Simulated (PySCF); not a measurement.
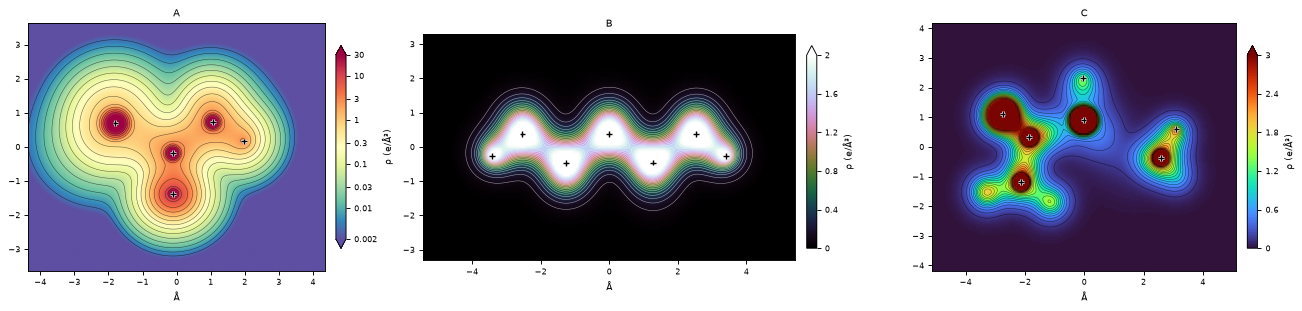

The total electron density of 3 systems, each on a plane through atoms (crosses mark nuclei in the plane).

Theory: PBE0/pcSseg-1, SCF density, gas phase, non-relativistic (PySCF 2.14.0).

System 1: C$_{5}$H$_{11}$F, the plane of atoms C4, C5 and H16. Geometry: GFN2-xTB, NEB image 0 of 0 to 8.

```
atom    x (Å)    y (Å)    z (Å)
   C   2.5124   0.0336  -0.2516
   C   1.2937  -0.1190   0.6493
   C  -0.0099   0.0691  -0.1257
   C  -1.2365  -0.0759   0.7701
   C  -2.5461   0.1494   0.0295
   F  -1.2527  -1.3568   1.3028
   H   3.4270  -0.1074   0.3192
   H   2.4910  -0.7025  -1.0523
   H   2.5367   1.0257  -0.6981
   H   1.2949  -1.1117   1.1033
   H   1.3422   0.6166   1.4561
   H  -0.0335   1.0620  -0.5784
   H  -0.0684  -0.6727  -0.9250
   H  -1.1591   0.5953   1.6364
   H  -2.5786   1.1610  -0.3643
   H  -3.3859   0.0024   0.7045
   H  -2.6343  -0.5572  -0.7925
```

System 2: C$_{4}$H$_{5}$F$_{3}$OS$_{2}$Si, the plane of atoms O1, C2 and C8. Geometry: GFN2-xTB.

```csv
atom,x (Å),y (Å),z (Å)
O,2.9676,-0.9567,-0.9664
C,2.0971,-0.5272,-0.2653
Si,0.2496,-0.8950,-0.6154
S,-0.8382,-1.3594,1.1588
C,-2.2938,-0.3559,0.6846
C,-1.8658,0.9952,0.1670
S,-0.8126,0.8220,-1.3225
C,2.4426,0.3596,0.9534
F,3.5612,1.0646,0.8079
F,1.4485,1.2313,1.1985
F,2.5720,-0.3966,2.0518
H,0.2395,-1.9402,-1.6228
H,-2.8543,-0.9118,-0.0662
H,-2.8972,-0.2509,1.5853
H,-2.7286,1.5847,-0.1401
H,-1.2952,1.5451,0.9148
```

System 3: C$_{3}$H$_{3}$F$_{3}$OP$_{2}$ (SMILES CC(=O)/P=P\C(F)(F)F), the plane of atoms C1, C2 and P4. Geometry: GFN2-xTB.

```xyz
12

C    -1.8510   -0.3291    0.5917
C    -0.9907    0.5006   -0.3040
O    -0.7834    1.6749   -0.2091
P    -0.3281   -0.4123   -1.8265
P     1.6682   -0.6175   -1.5502
C     2.0305    0.0778    0.1979
F     3.2329   -0.3578    0.5969
F     1.1571   -0.3301    1.1389
F     2.0655    1.4108    0.2351
H    -1.3118   -1.2191    0.9118
H    -2.7268   -0.6484    0.0271
H    -2.1612    0.2496    1.4585
```

Match each panel to its system.

Answer. Panel A is system 3, C$_{3}$H$_{3}$F$_{3}$OP$_{2}$: the plane holds C, O, P and H. C–O (1.20 Å): ρ at the midpoint is about 3.4 e/Å³. Panel B is system 1, C$_{5}$H$_{11}$F: the plane holds C and H. C–C (1.52 Å): ρ at the midpoint is about 1.7 e/Å³. Panel C is system 2, C$_{4}$H$_{5}$F$_{3}$OS$_{2}$Si: the plane holds O, C, Si and H. C–O (1.20 Å): ρ at the midpoint is about 3.4 e/Å³.

Run times: 3 timed runs behind this (PBE0/pcSseg-1 NMR shielding; inputs of 12 to 17 atoms) needed 15 to 69 s of wall time each, on one thread of various AMD EPYC and Intel Xeon processors. The hosts were shared, so the times are rough.
